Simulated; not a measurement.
# Single-point calculation of GaSb₃

GaSb₃ (8 atoms in the cell), computed with DFT, PBE, plane waves, PAW, no spin polarisation.

The structure was made by swapping elements on the sites of another compound; it need not be a known phase. Figures and captions count atoms from 1; the log counts them from 0 in places.

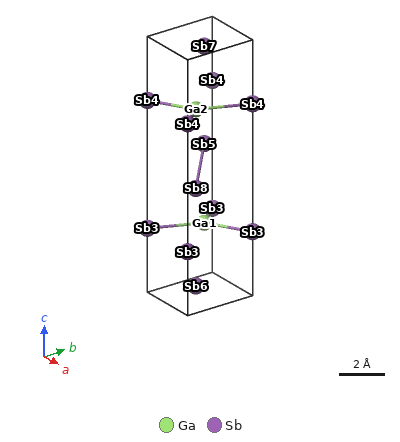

Figure 1. The structure (ball-and-stick view of the cell of the calculation, seen slightly off an axis; atoms are numbered from 1 in the order of the input). Near neighbours in the crystal (not all of them lie inside the picture): Ga has 3 Sb at 2.73 Å; Sb has 3 Ga at 2.73 Å; Sb has 3 Sb at 3.07 Å.

Input file:
```yaml
crystal:
  lattice:
    - [4.7287359371, 0.0, 0.0]
    - [-2.3643679686, 4.0952054493, 0.0]
    - [0.0, 0.0, 11.7280080599]
  atoms:
    - { symbol: Ga, position: [0.3333333333, 0.6666666667, 0.25] }
    - { symbol: Ga, position: [0.6666666667, 0.3333333333, 0.75] }
    - { symbol: Sb, position: [0.0, 0.0, 0.25] }
    - { symbol: Sb, position: [0.0, 0.0, 0.75] }
    - { symbol: Sb, position: [0.3333333333, 0.6666666667, 0.5594146672] }
    - { symbol: Sb, position: [0.6666666667, 0.3333333333, 0.0594146672] }
    - { symbol: Sb, position: [0.3333333333, 0.6666666667, 0.9405853328] }
    - { symbol: Sb, position: [0.6666666667, 0.3333333333, 0.4405853328] }
kpoints:
  mp_grid: { grid: [9, 9, 4] }
hamiltonian:
  xc: pbe
scf:
  occupations: { method: gaussian, width: 0.1 }
  mixing: { algorithm: anderson, beta: 0.05 }
output:
  forces: true
  eigenvalues: true
  stress: true
```

Machine: 1 thread of an Arm (aarch64) CPU, shared host.

Command:
```bash
dft run input.yaml --threads 1 --pin off --max-ram 2560MiB --backend cpu --events-out ev --progress --plain --runs-dir out
```

Log:
```
Engine: dft, aarch64-unknown-linux-gnu
Pseudopotentials: kind: paw
Pseudopotential: Ga, paw, valence charge 13, recommended cutoff 420 eV (normal), Ga.paw
Pseudopotential: Sb, paw, valence charge 15, recommended cutoff 420 eV (normal), Sb.paw
Functional definition: PBE
  parameter kappa = 0.804
  parameter beta = 0.06672455060314922
  exchange = pbe_x(kappa = kappa, mu = beta*pi^2/3)
  correlation = pbe_c(beta = beta)
Crystal: 8 atoms, lattice volume = 227.115 Å³
Basis set: ecut = 420 eV, 4413 PW (Γ), exchange–correlation on 64×64×160 points (8 copies of the dense FFT grid, shifted against one another)
Bands: 70, of which v1, the nominal top of the filled ones, is band 58 counted from 1 (57 counted from 0)
Symmetry: 24 space group operations
Space group: P63/mmc (ITA 194), of the structure as read, at distance tolerance 6.1e-5 Å
k-points: 36 of 324
Non-local potential: Ga, projectors of the file, l = 0: 2, l = 1: 2, l = 2: 3, l = 3: 1
Non-local potential: Sb, projectors of the file, l = 0: 2, l = 1: 2, l = 2: 2, l = 3: 2
PAW form: soft (Blöchl's): semilocal exchange-correlation on the pseudo side does not see the compensation charge
PAW one-centre angular grid: Ga, 590 points (default); XC on 64 Gauss nodes
PAW one-centre angular grid: Sb, 590 points (default); XC on 64 Gauss nodes
Initial density: superposition of atomic densities (neutral atoms: chi_scale 0, normalization atom), corrected by the library's trained network
Initial wavefunctions: pseudopotential atomic-orbital guess
Functional: x = pbe(κ = 0.804, μ = 0.2195149727645171), c = pbe(β = 0.06672455060314922)
SCF iter   1: F=—  HF=-46471.835010 eV  |F-HF|=—  |Δ(HF+E_count)|=         —  Δρ=2.42e-3  dr2=2.50e-2  ethr=1.77e-3  ⟨swp⟩=6.5  Hψ=9472  notcnv=0
preconditioner: auto → Kerker (q_TF=auto, 2.439 Å⁻¹)  [metal: Δε(μ)=0.086 eV  Ē_g=11.110 eV  σ=0.100 eV  W_gap=0.40  n_scr=50 (ndim 8)  ℏωp=18.4 eV  f_vac=0.008  D(μ)=2.61/eV (n_scr^D=4)]
SCF iter   2: F=—  HF=-46471.828864 eV  |F-HF|=—  |Δ(HF+E_count)|=   6.15e-3  Δρ=2.18e-3  dr2=2.13e-2  ethr=2.15e-5  ⟨swp⟩=2.1  Hψ=3634  notcnv=0  κ⁻¹=1.0e0(r=1)
SCF iter   3: F=—  HF=-46471.827364 eV  |F-HF|=—  |Δ(HF+E_count)|=   1.50e-3  Δρ=1.67e-3  dr2=1.28e-2  ethr=1.84e-5  ⟨swp⟩=1.0  Hψ=2343  notcnv=0  κ⁻¹=2.1e-2(r=2)
SCF iter   4: F=—  HF=-46471.825824 eV  |F-HF|=—  |Δ(HF+E_count)|=   1.54e-3  Δρ=3.98e-4  dr2=5.05e-4  ethr=1.11e-5  ⟨swp⟩=2.0  Hψ=3008  notcnv=0  κ⁻¹=4.4e-6(r=3)
SCF iter   5: F=—  HF=-46471.825536 eV  |F-HF|=—  |Δ(HF+E_count)|=   2.88e-4  Δρ=3.08e-4  dr2=4.10e-4  ethr=4.36e-7  ⟨swp⟩=2.0  Hψ=3351  notcnv=0  κ⁻¹=1.9e-6(r=4)
SCF iter   6: F=—  HF=-46471.825538 eV  |F-HF|=—  |Δ(HF+E_count)|=   1.80e-6  Δρ=4.41e-4  dr2=2.75e-4  ethr=3.54e-7  ⟨swp⟩=2.0  Hψ=3357  notcnv=0  κ⁻¹=6.0e-7(r=5)
SCF iter   7: F=—  HF=-46471.825544 eV  |F-HF|=—  |Δ(HF+E_count)|=   5.89e-6  Δρ=1.16e-4  dr2=4.98e-5  ethr=2.37e-7  ⟨swp⟩=2.0  Hψ=3352  notcnv=0  κ⁻¹=3.7e-7(r=6)
SCF iter   8: F=—  HF=-46471.825607 eV  |F-HF|=—  |Δ(HF+E_count)|=   6.31e-5  Δρ=1.62e-4  dr2=3.29e-5  ethr=4.29e-8  ⟨swp⟩=2.0  Hψ=3717  notcnv=0  κ⁻¹=1.7e-7(r=7)
SCF iter   9: F=—  HF=-46471.825588 eV  |F-HF|=—  |Δ(HF+E_count)|=   1.92e-5  Δρ=5.66e-5  dr2=9.95e-6  ethr=2.83e-8  ⟨swp⟩=2.0  Hψ=3819  notcnv=0  κ⁻¹=1.1e-8(r=7)
SCF iter  10: F=—  HF=-46471.825587 eV  |F-HF|=—  |Δ(HF+E_count)|=   5.04e-7  Δρ=6.67e-5  dr2=7.95e-6  ethr=8.58e-9  ⟨swp⟩=2.0  Hψ=3707  notcnv=0  κ⁻¹=1.9e-8(r=7)
SCF iter  11: F=—  HF=-46471.825582 eV  |F-HF|=—  |Δ(HF+E_count)|=   5.67e-6  Δρ=2.06e-5  dr2=8.17e-7  ethr=6.85e-9  ⟨swp⟩=2.0  Hψ=3793  notcnv=0  κ⁻¹=5.6e-8(r=7)
SCF iter  12: F=—  HF=-46471.825582 eV  |F-HF|=—  |Δ(HF+E_count)|=   5.10e-7  Δρ=1.89e-5  dr2=6.56e-7  ethr=7.04e-10  ⟨swp⟩=2.0  Hψ=3617  notcnv=0  κ⁻¹=4.0e-7(r=7)
SCF iter  13: F=-46471.825582 eV  HF=-46471.825582 eV  |F-HF|=7.01e-8  |Δ(HF+E_count)|=   1.53e-7  Δρ=5.02e-6  dr2=4.46e-8  ethr=8.62e-11  ⟨swp⟩=8.1  Hψ=11826  notcnv=0
SCF 1 converged in 13 iterations: F = -46471.825582 eV  dr2 = 4.46e-8
  greatest PAW one-centre occupation: 0.996 electrons in one spin orbital (limit 2), on the Sb atom at site 6 (counted from 0), in its partial waves of l = 2
```

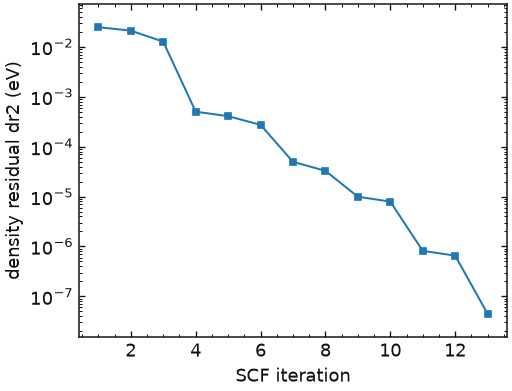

Figure 2. Convergence of the self-consistent field: density residual dr2 against the SCF iteration. The residual falls at every step.

```
SCF converged after 13 iterations
Stability not checked: this state was not tested for a lower state beside it, because the mixer in use, unlike msr1, does not test its closes by its own steps (another_mixer; see scf.mixing.algorithm and scf.lower_state_search)
Free energy (F): -46471.825582 eV
Harris-Foulkes:  -46471.825582 eV  (|F-HF|=7.01e-8)
Internal energy: -46471.812978 eV  (E = F + TS)
E sigma→0 (E₀):  -46471.819280 eV
Entropy (-TS):   -0.012604 eV (-1.575 meV/atom)
Fermi energy:    9.304282 eV
--- Per-component energies (eV) ---
  E_band       = -1142.007169
  E_kinetic    = 1466.236736
  E_local      = -13530.605331  (includes V_loc(G=0)·N_el)
  E_nonlocal   = 3015.496265
  E_hartree    = 6185.551105
  E_xc         = -967.278611
  E_vxc        = -690.708340  (∫ρ·V_xc dr)
  E_paw        = -31420.649512  (= ΣΔE_a)
  E_vpaw       = -3773.524220  (= ΣTr[D̂ρ^β])
  E_aug_tail   = -0.000251  (compensation charges beyond the density's cutoff)
  E_ewald      = -11220.563380
  E_smearing   = -0.012604  (= −TS)
  E_closure    = -0.000000  (closes the sum)
  Σ components = -46471.825582   (vs F -46471.825582, Δ=0.00e0)
--- Forces (eV/Å), atoms counted from 1 ---
  atom   1  Ga     0.00000000    -0.00000000     0.00000000
  atom   2  Ga    -0.00000000     0.00000000     0.00000000
  atom   3  Sb    -0.00000000     0.00000000     0.00000000
  atom   4  Sb     0.00000000    -0.00000000     0.00000000
  atom   5  Sb    -0.00000000     0.00000000    -0.00610804
  atom   6  Sb     0.00000000    -0.00000000    -0.00610804
  atom   7  Sb    -0.00000000     0.00000000     0.00610804
  atom   8  Sb     0.00000000    -0.00000000     0.00610804
  max |Σ_I F_I| component: 5.09e-17 eV/Å
--- Stress (GPa, compression-positive) ---
        0.002899      -0.000000       0.000000
       -0.000000       0.002899       0.000000
        0.000000       0.000000       0.027563
  P = ⅓ Tr σ = 0.0111 GPa (0.111 kbar)
--- Band table (eV; the first three rows and the last of 36) ---
  k-point 0: bands = ["-19.8134", "-19.8134", "-19.8122", "-19.8122", "-19.7747", "-19.7747", "-19.7742", "-19.7742", "-19.7417", "-19.7398", "-19.7172", "-19.7172", "-19.7152", "-19.7152", "-19.7140", "-19.7120", "-19.6863", "-19.6863", "-19.6840", "-19.6840", "-19.6667", "-19.6667", "-19.6600", "-19.6600", "-19.6276", "-19.6275", "-19.6259", "-19.6259", "-19.6214", "-19.6214", "-5.8301", "-5.8299", "-5.7792", "-5.7792", "-5.7790", "-5.7790", "-5.7685", "-5.7685", "-5.7685", "-5.7685", "-2.6063", "-1.7228", "-1.6071", "0.1705", "2.0852", "3.2603", "6.5525", "6.7723", "6.8740", "7.2343", "7.2343", "7.4621", "7.4621", "7.4669", "7.5655", "7.5655", "7.6178", "7.6178", "8.8526", "9.5339", "9.5339", "10.0374", "10.2017", "10.2017", "10.4386", "11.3090", "12.3899", "12.3899", "12.5943", "12.9509"]
  k-point 1: bands = ["-19.8133", "-19.8133", "-19.8124", "-19.8124", "-19.7746", "-19.7746", "-19.7742", "-19.7742", "-19.7414", "-19.7401", "-19.7169", "-19.7169", "-19.7155", "-19.7155", "-19.7137", "-19.7123", "-19.6859", "-19.6859", "-19.6843", "-19.6843", "-19.6657", "-19.6657", "-19.6611", "-19.6611", "-19.6276", "-19.6275", "-19.6252", "-19.6252", "-19.6220", "-19.6220", "-5.8300", "-5.8299", "-5.7792", "-5.7792", "-5.7790", "-5.7790", "-5.7685", "-5.7685", "-5.7685", "-5.7685", "-2.5460", "-2.0723", "-1.1655", "-0.0872", "2.3262", "3.1307", "6.5289", "6.6190", "7.0786", "7.2724", "7.2724", "7.4332", "7.4642", "7.4642", "7.5254", "7.5254", "7.5957", "7.5957", "8.9564", "9.6480", "9.6480", "9.6942", "10.1242", "10.1242", "10.6496", "11.1710", "12.3778", "12.3778", "12.7749", "12.7749"]
  k-point 2: bands = ["-19.8128", "-19.8128", "-19.8128", "-19.8128", "-19.7744", "-19.7744", "-19.7744", "-19.7744", "-19.7408", "-19.7408", "-19.7162", "-19.7162", "-19.7162", "-19.7162", "-19.7130", "-19.7130", "-19.6852", "-19.6852", "-19.6852", "-19.6852", "-19.6635", "-19.6635", "-19.6635", "-19.6635", "-19.6275", "-19.6275", "-19.6235", "-19.6235", "-19.6235", "-19.6235", "-5.8300", "-5.8300", "-5.7791", "-5.7791", "-5.7791", "-5.7791", "-5.7685", "-5.7685", "-5.7685", "-5.7685", "-2.3664", "-2.3664", "-0.6132", "-0.6132", "2.7755", "2.7755", "6.5247", "6.5247", "7.3019", "7.3019", "7.3721", "7.3721", "7.3721", "7.3721", "7.5461", "7.5461", "7.5461", "7.5461", "9.2551", "9.2551", "9.9028", "9.9028", "9.9028", "9.9028", "10.8997", "10.8997", "12.4939", "12.4939", "12.4939", "12.4939"]
  k-point 35: bands = ["-19.8162", "-19.8162", "-19.7610", "-19.7610", "-19.7597", "-19.7597", "-19.7527", "-19.7527", "-19.7527", "-19.7527", "-19.7478", "-19.7478", "-19.7340", "-19.7340", "-19.7063", "-19.7063", "-19.7043", "-19.7043", "-19.6799", "-19.6799", "-19.6681", "-19.6681", "-19.6672", "-19.6672", "-19.6285", "-19.6285", "-19.6266", "-19.6266", "-19.6248", "-19.6248", "-5.8118", "-5.8118", "-5.7830", "-5.7830", "-5.7822", "-5.7822", "-5.7801", "-5.7801", "-5.7527", "-5.7527", "-0.0350", "-0.0350", "-0.0217", "-0.0217", "0.1449", "0.1449", "2.5064", "2.5064", "4.8365", "4.8365", "5.3605", "5.3605", "7.7970", "7.7970", "7.9205", "7.9205", "8.6623", "8.6623", "10.7792", "10.7792", "11.4794", "11.4794", "12.2242", "12.2242", "12.3619", "12.3619", "13.0634", "13.0634", "13.1700", "13.1700"]
```

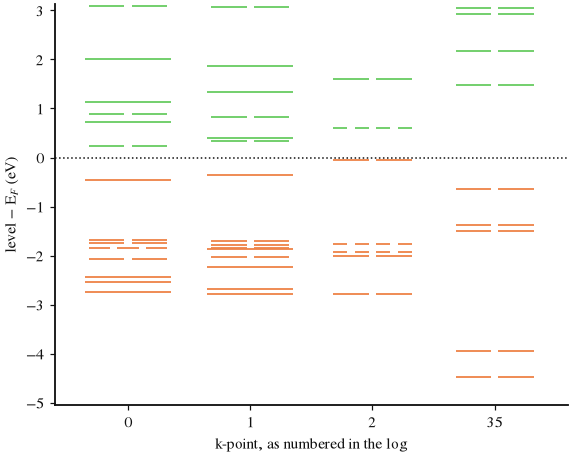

Figure 3. Kohn–Sham levels near the Fermi level (dotted) at the few k-points that the log prints; levels within 0.02 eV of each other stand side by side. The system is metallic on the full mesh.

Summary:

```csv
quantity,value
outcome,converged
space group (tolerance 0.01 Å),P6₃/mmc (194)
electrons treated,116
free energy,−46471.8256 eV
Fermi energy,9.304 eV
gap on the k-point mesh,none (metallic)
pressure,0.01 GPa
largest force (length of the vector),0.006 eV/Å
wall time,44 s
peak memory,0.69 GiB
```

Notes:

Settings chosen away from the usual ones: scf.mixing.algorithm set to anderson; scf.mixing.beta set to 0.05; basis.ecutwfc removed.
